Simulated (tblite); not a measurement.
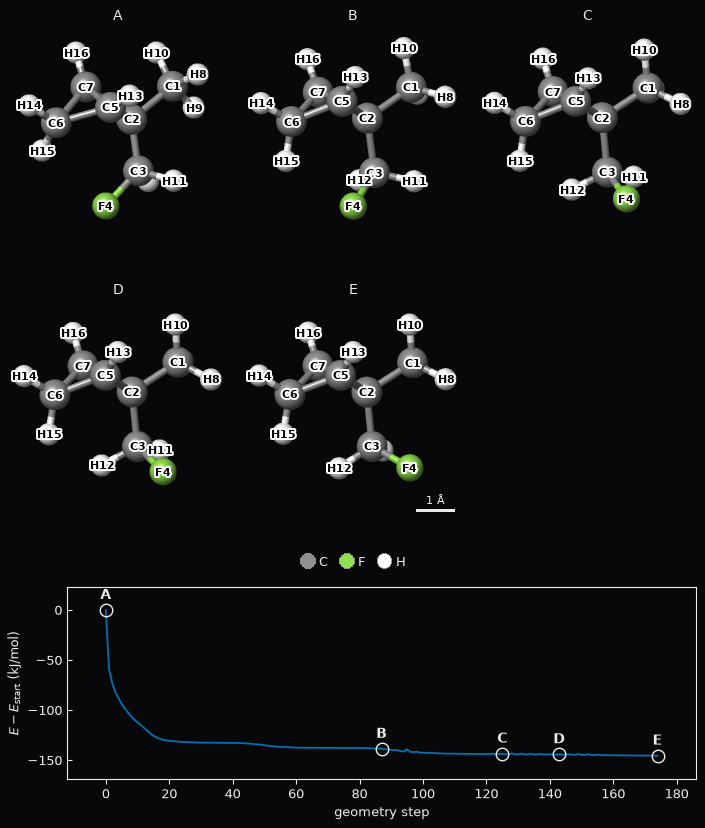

Frames of a relaxation of C₆H₉F, marked on the history of the run. A ball-and-stick model, seen at a tilt.

Theory: tblite, GFN2-xTB geometry optimisation, gas phase. 

### Describe the path.

The atom that moves furthest after the best rigid fit is F4 (1.90 Å). Largest moves by element: F 1.90 Å, H 1.86 Å, C 0.31 Å. Near-neighbour distances that change, for instance: C2–C3 1.403 → 1.517 Å, C5–C7 1.408 → 1.493 Å, C2–C5 1.564 → 1.502 Å, C3–H12 1.139 → 1.091 Å. Bond angles that change, for instance: C7–C6–H15 105.3° → 121.0°, C2–C3–F4 125.6° → 110.2°, C3–C2–C5 108.7° → 122.3°. Among other motions, torsion angles change about C1–C2 by about 55°. The energy falls by 145.3 kJ/mol in 174 geometry steps. The run took 0.74 s on 1 thread of Arm Neoverse V2, on a shared host. From step 0 to 87: H10 moves most (0.88 Å), energy −138.6 kJ/mol. From step 87 to 125: F4 moves most (1.05 Å), energy −4.75 kJ/mol. From step 125 to 143: F4 moves most (0.19 Å), energy −0.66 kJ/mol. From step 143 to 174: F4 moves most (0.39 Å), energy −1.34 kJ/mol.

```json
{"step": "0", "E − E(0), kJ/mol": "0.00"}
{"step": "1", "E − E(0), kJ/mol": "-58.46"}
{"step": "2", "E − E(0), kJ/mol": "-72.67"}
{"step": "3", "E − E(0), kJ/mol": "-81.93"}
{"step": "4", "E − E(0), kJ/mol": "-87.81"}
{"step": "5", "E − E(0), kJ/mol": "-93.66"}
{"step": "6", "E − E(0), kJ/mol": "-98.14"}
{"step": "7", "E − E(0), kJ/mol": "-102.19"}
{"step": "8", "E − E(0), kJ/mol": "-106.03"}
{"step": "9", "E − E(0), kJ/mol": "-109.51"}
{"step": "10", "E − E(0), kJ/mol": "-112.18"}
{"step": "19", "E − E(0), kJ/mol": "-130.12"}
{"step": "27", "E − E(0), kJ/mol": "-132.00"}
{"step": "36", "E − E(0), kJ/mol": "-132.46"}
{"step": "45", "E − E(0), kJ/mol": "-133.26"}
{"step": "53", "E − E(0), kJ/mol": "-136.08"}
{"step": "62", "E − E(0), kJ/mol": "-137.46"}
{"step": "70", "E − E(0), kJ/mol": "-137.61"}
{"step": "79", "E − E(0), kJ/mol": "-137.66"}
{"step": "88", "E − E(0), kJ/mol": "-138.92"}
{"step": "96", "E − E(0), kJ/mol": "-141.62"}
{"step": "105", "E − E(0), kJ/mol": "-143.03"}
{"step": "114", "E − E(0), kJ/mol": "-143.56"}
{"step": "122", "E − E(0), kJ/mol": "-143.33"}
{"step": "131", "E − E(0), kJ/mol": "-143.21"}
{"step": "139", "E − E(0), kJ/mol": "-144.15"}
{"step": "148", "E − E(0), kJ/mol": "-144.41"}
{"step": "157", "E − E(0), kJ/mol": "-144.89"}
{"step": "165", "E − E(0), kJ/mol": "-145.24"}
{"step": "174", "E − E(0), kJ/mol": "-145.35"}
```
